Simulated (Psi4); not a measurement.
# C2H2S (ethenethione) at revPBE/def2-TZVP

What is the energy change on altering one bond length of C2H2S (ethenethione) at revPBE/def2-TZVP? 

The calculation is run with Psi4 1.11.

1 further run of the same task is left out (set aside as unsound or not needed).

## 1. The system as given

C2H2S: 5 atoms, total charge 0, spin state singlet. As SMILES, `C=C=S`. The shape is that of a PBE0-D4/def2-TZVP optimisation.

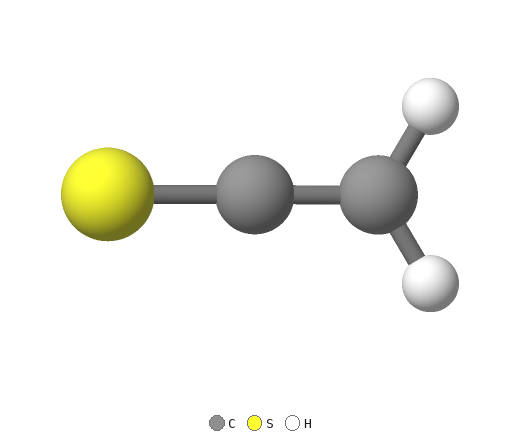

The structure, seen from a chosen angle (carbon grey, sulfur yellow, hydrogen white).

## 2. Energy and forces at revPBE/def2-TZVP

job.json

```json
{
 "schema_name": "qcschema_input",
 "schema_version": 1,
 "molecule": {
  "schema_name": "qcschema_molecule",
  "schema_version": 2,
  "symbols": ["C", "C", "S", "H", "H"],
  "geometry": [1.03596676, -0.47118431, 0.19677718, -1.17274514, 0.53348858, -0.22291209, -3.80163763, 1.7291183, -0.72227222, 2.64554099, 0.03125607, -0.965291, 1.29289392, -1.82267864, 1.71373593],
  "molecular_charge": 0,
  "molecular_multiplicity": 1,
  "fix_symmetry": "c1"
 },
 "driver": "gradient",
 "model": {
  "method": "revpbe",
  "basis": "def2-TZVP"
 },
 "keywords": {
  "puream": true,
  "e_convergence": 1e-09,
  "d_convergence": 1e-08,
  "scf_type": "pk",
  "dft_radial_points": 99,
  "dft_spherical_points": 590,
  "scf_properties": ["DIPOLE", "MULLIKEN_CHARGES", "LOWDIN_CHARGES"]
 }
}
```

On the command line:

```console
$ psi4 --qcschema job.json -n 1 --memory 2200MB
```

stdout:

```text
[...]
  Running in c1 symmetry.
[...]
  Nuclear repulsion =   79.173432779394474
[...]
  Multiplicity = 1
[...]
  Nalpha       = 15
  Nbeta        = 15
[...]
    Number of basis functions: 111
[...]
   @RKS iter   1:  -474.76670755920071    3.69786e-01   1.08244e-02 ADIIS/DIIS
[...]
   @RKS iter  12:  -475.51013744939667   -1.55183e-11   5.52850e-09 DIIS
[...]
    Orbital Energies [Eh]
    ---------------------
    Doubly Occupied:
       1A    -88.077854     2A     -9.971209     3A     -9.902717
       4A     -7.693095     5A     -5.707189     6A     -5.706724
       7A     -5.700062     8A     -0.758570     9A     -0.670218
      10A     -0.472238    11A     -0.418462    12A     -0.390042
      13A     -0.322170    14A     -0.290901    15A     -0.201786
[...]
  @RKS Final Energy:  -475.51013744939667
   => Energetics <=
    Nuclear Repulsion Energy =             79.1734327793944743
    One-Electron Energy =                -810.2354353683520003
    Two-Electron Energy =                 292.6988782287399431
    DFT Exchange-Correlation Energy =     -37.1470130891790831
    Empirical Dispersion Energy =           0.0000000000000000
    VV10 Nonlocal Energy =                  0.0000000000000000
    Total Energy =                       -475.5101374493966659
[...]
 Multipole Moments:
 ------------------------------------------------------------------------------------
     Multipole            Electronic (a.u.)      Nuclear  (a.u.)        Total (a.u.)
 ------------------------------------------------------------------------------------
 L = 1.  Multiply by 2.5417464519 to convert [e a0] to [Debye]
 Dipole X            :         -3.6287366            3.9692662            0.3405296
 Dipole Y            :          1.6505350           -1.8054212           -0.1548862
 Dipole Z            :         -0.6895103            0.7542382            0.0647279
 Magnitude           :                                                    0.3796575
[...]
  Mulliken Charges: (a.u.)
   Center  Symbol    Alpha    Beta     Spin     Total
       1     C     3.13064  3.13064  0.00000 -0.26128
       2     C     2.97209  2.97209  0.00000  0.05581
       3     S     8.04526  8.04526  0.00000 -0.09051
       4     H     0.42601  0.42601  0.00000  0.14799
       5     H     0.42601  0.42601  0.00000  0.14799
   Total alpha = 15.00000, Total beta = 15.00000, Total charge = -0.00000
  Lowdin Charges: (a.u.)
   Center  Symbol    Alpha    Beta     Spin     Total
       1     C     3.13739  3.13739  0.00000 -0.27479
[...]
  -Total Gradient:
     Atom            X                  Y                   Z
    ------   -----------------  -----------------  -----------------
       1       -0.009797953856     0.004462427118    -0.001871103617
       2        0.001738764124    -0.000790487557     0.000330696409
       3        0.014666839206    -0.006672203870     0.002787956084
       4       -0.004930687611    -0.000730809856     0.002599747621
       5       -0.001675644042     0.003730476274    -0.003847047698
[...]
```

The result, in JSON:

```text
{
 "driver": "gradient",
 "model": {
  "method": "revpbe",
  "basis": "def2-TZVP"
 },
 "success": true,
 "return_result": [-0.009797953855861546, 0.004462427117774198, -0.0018711036168641698, 0.0017387641236979584, -0.0007904875568855441, 0.00033069640860016857, 0.014666839205734139, -0.006672203870064453, 0.0027879560844739915, -0.0049306876112216735, -0.0007308098561472701, 0.002599747620706805, -0.0016756440423426958, 0.0037304762738231967, -0.0038470476975941414],
 "properties": {
  "calcinfo_nbasis": 111,
  "calcinfo_nmo": 111,
  "calcinfo_nalpha": 15,
  "calcinfo_nbeta": 15,
  "calcinfo_natom": 5,
  "nuclear_repulsion_energy": 79.17343277939447,
  "return_energy": -475.51013744939667,
  "return_gradient": [-0.009797953855861546, 0.004462427117774198, -0.0018711036168641698, 0.0017387641236979584, -0.0007904875568855441, 0.00033069640860016857, 0.014666839205734139, -0.006672203870064453, 0.0027879560844739915, -0.0049306876112216735, -0.0007308098561472701, 0.002599747620706805, -0.0016756440423426958, 0.0037304762738231967, -0.0038470476975941414],
  "scf_one_electron_energy": -810.235435368352,
  "scf_two_electron_energy": 292.69887822873994,
  "scf_xc_energy": -37.14701308917908,
  "scf_dipole_moment": [0.34052958852752946, -0.1548861998898996, 0.06472794636251467],
  "scf_total_energy": -475.51013744939667,
  "scf_total_gradient": [-0.009797953855861546, 0.004462427117774198, -0.0018711036168641698, 0.0017387641236979584, -0.0007904875568855441, 0.00033069640860016857, 0.014666839205734139, -0.006672203870064453, 0.0027879560844739915, -0.0049306876112216735, -0.0007308098561472701, 0.002599747620706805, -0.0016756440423426958, 0.0037304762738231967, -0.0038470476975941414],
  "scf_iterations": 12
 }
}
```

Run time: 17 s. Hardware: 1 thread of Intel Xeon 6975P-C (Granite Rapids), shared host; peak memory 0.92 GiB.

## 3. The distorted shape: the energy at revPBE/def2-TZVP

c2h2s_ase.py

```python
import numpy as np
from ase.calculators.psi4 import Psi4
from ase import Atoms

mol = Atoms(['C', 'C', 'S', 'H', 'H'], positions=[
    [0.480232, 0.108238, -0.297227],
    [-0.688568, 0.639888, -0.519317],
    [-2.079718, 1.272588, -0.783567],
    [1.331982, 0.374118, -0.912167],
    [0.684170, -0.964520, 0.906870],
])
calc = Psi4(atoms=mol, method='revpbe', basis='def2-TZVP', memory='2200MB', num_threads=1, charge=0, multiplicity=1, label='c2h2s')
calc.psi4.set_options({'puream': True, 'e_convergence': 1e-09, 'd_convergence': 1e-08, 'scf_type': 'pk', 'dft_radial_points': 99, 'dft_spherical_points': 590})
mol.calc = calc

print(f'energy: {mol.get_potential_energy():.6f} eV')
```

On the command line:

```console
$ python c2h2s_ase.py
```

c2h2s.dat:

```text
[...]
  Running in c1 symmetry.
[...]
  Nuclear repulsion =   77.606867000303282
[...]
  Multiplicity = 1
[...]
  Nalpha       = 15
  Nbeta        = 15
[...]
    Number of basis functions: 111
[...]
   @RKS iter   1:  -474.73239670045456    2.98557e-01   1.04369e-02 DIIS/ADIIS
[...]
   @RKS iter  13:  -475.43792274821277   -5.53655e-11   9.00356e-09 DIIS
[...]
    Orbital Energies [Eh]
    ---------------------
    Doubly Occupied:
       1A    -88.080342     2A     -9.970258     3A     -9.938163
       4A     -7.695490     5A     -5.709650     6A     -5.709245
       7A     -5.702284     8A     -0.757989     9A     -0.662469
      10A     -0.460475    11A     -0.396149    12A     -0.360947
      13A     -0.322571    14A     -0.284784    15A     -0.202199
[...]
  @RKS Final Energy:  -475.43792274821277
   => Energetics <=
    Nuclear Repulsion Energy =             77.6068670003032821
    One-Electron Energy =                -807.1074590972762053
    Two-Electron Energy =                 291.0800822306657665
    DFT Exchange-Correlation Energy =     -37.0174128819056065
    Empirical Dispersion Energy =           0.0000000000000000
    VV10 Nonlocal Energy =                  0.0000000000000000
    Total Energy =                       -475.4379227482127703
[...]
 Multipole Moments:
 ------------------------------------------------------------------------------------
     Multipole            Electronic (a.u.)      Nuclear  (a.u.)        Total (a.u.)
 ------------------------------------------------------------------------------------
 L = 1.  Multiply by 2.5417464519 to convert [e a0] to [Debye]
 Dipole X            :         -3.7128098            4.0307471            0.3179373
 Dipole Y            :          1.9818400           -2.1288235           -0.1469835
 Dipole Z            :         -1.0539742            1.1172353            0.0632612
 Magnitude           :                                                    0.3559357
[...]
```

The script printed:

```text
energy: -12937.324847 eV
```

Wall time 12 s (1 thread of Intel Xeon 6975P-C (Granite Rapids), shared host); peak memory 0.91 GiB.

## 4. Results

At revPBE/def2-TZVP:

| quantity | value |
| --- | --- |
| first shape: total energy | -475.51014 Eh |
| first shape: dipole moment | 0.96 D |
| first shape: HOMO energy | -5.49 eV |
| first shape: LUMO energy | -3.02 eV |
| first shape: HOMO–LUMO gap | 2.47 eV |
| first shape: largest force on an atom | 0.841 eV/Å |
| distorted shape: total energy | -475.43792 Eh |
| distorted shape: dipole moment | 0.90 D |
| distorted shape: HOMO energy | -5.50 eV |
| distorted shape: LUMO energy | -3.68 eV |
| distorted shape: HOMO–LUMO gap | 1.83 eV |
| energy change with the C1–H5 bond stretched from 1.084 to 1.625 Å | 1.965 eV |

**Reading.** One bond (distorted shape) is far stretched, which a spin-restricted single reference describes badly; a broken-symmetry solution may lie lower. With the C1–H5 bond stretched from 1.084 to 1.625 Å the energy rises by 1.97 eV (45 kcal/mol). The first shape isn't relaxed at this level, so the change isn't measured from a minimum. A restricted reference can't describe the breaking bond well at this length. The largest force (first shape) is 0.84 eV/Å: the shape isn't a stationary point for this species at this level. Mulliken charges (first shape) run from -0.26 on C1 to +0.15 on H4.
